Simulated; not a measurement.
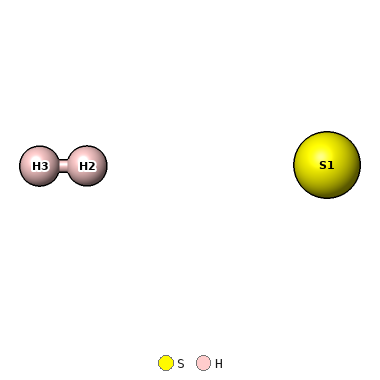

The system is S + H₂, spin multiplicity 3; the picture shows the reference structure. 
- The first coordinate is: distance S1–H2; the second: distance H2–H3.
- Nothing is relaxed (the angle S1–H2–H3 is fixed at 180 degrees).
- Grid: 13 × 13 points. At 41 points there is no value.
- Points are written as (first, second).
- Energies: kcal/mol, counted from S far from the relaxed HH (each part in its own basis).
- In part of the range the unrestricted reference is strongly spin-contaminated.
- The calculation used an electronic-structure code, UKS B3LYP-D4/aug-cc-pVTZ.

Its coordinates:

```yaml
atoms:
  - { symbol: S, position_ang: [-3.4880, 0.0000, 0.0000] }
  - { symbol: H, position_ang: [0.0000, 0.0000, 0.0000] }
  - { symbol: H, position_ang: [0.6870, 0.0000, 0.0000] }
```

Range: distance S1–H2 from 1.088 to 3.488 Å; distance H2–H3 from 0.592 to 2.992 Å.

Predict the map.

Answer. The lowest grid point is at (3.488 Å, 0.687 Å), 1.3 kcal/mol from S far from the relaxed HH (each part in its own basis). It lies on the edge of the grid, but the force there points inwards, so the minimum lies inside the range. Some other grid points that lie below all their computed neighbours, which need not make them true minima: (2.982 Å, 0.687 Å) (0.15 kcal/mol higher); (2.505 Å, 0.687 Å) (0.7 kcal/mol higher). The highest grid point, (1.088 Å, 0.592 Å), lies 139 kcal/mol above the lowest.

```
distance H2–H3 ↓, distance S1–H2 →  1.088  1.183  1.322  1.484  1.663  1.857  2.063  2.279  2.505  2.739  2.982  3.231  3.488
                             2.992     55     33     22     26     40     57     75     89     98    103    106    107    108
                             2.735      –      –     22      –     39      –     74      –     97      –    105      –    108
                             2.486     55     33     22     26     39     56     74     87     96    101    104    105    106
                             2.243     55      –     22      –      –      –     72      –     94      –    101      –    104
                             2.009     55     33     22     26     38     54     70     82     90     95     97     98     99
                             1.783     56      –     22      –     37      –     66      –     83      –     90      –     91
                             1.567     58     35     22     24     34     47     58     66     71     75     76     76     77
                             1.361     60      –     23      –     29      –     46      –      –      –     55      –     56
                             1.167     65     40     23     19     22     27     31     33     34     34     34     34     35
                             0.988     74      –     25      –     14      –     15      –     15      –     15      –     15
                             0.826     88     57     31     17     10      6      4      3      3      2      2      2      2
                             0.687    112      –     46      –      –      –      5      –      2      –      1      –      1
                             0.592    140      –     67     45     31     23     18     15     14     14     13     13     13
```

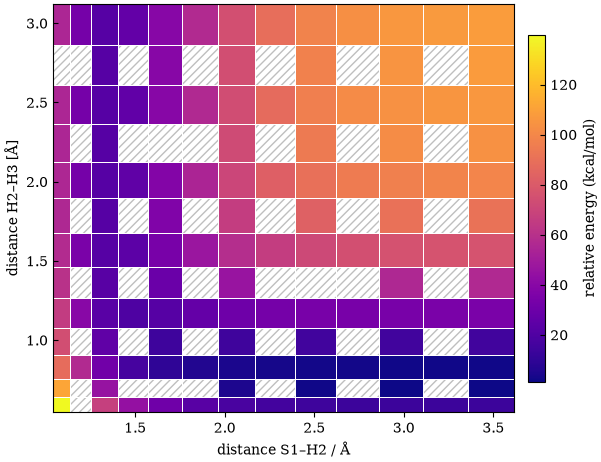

The picture shows one coloured cell a grid point, hatched blanks where no value was computed.

Each point was launched as `dft run input.yaml --threads 1 --pin off --max-ram 2560MiB --backend cpu --events-out ev --progress --plain --runs-dir out`. The whole map (128 points run) took 14 min on 1 thread of Arm Neoverse V2, with other jobs on the host.
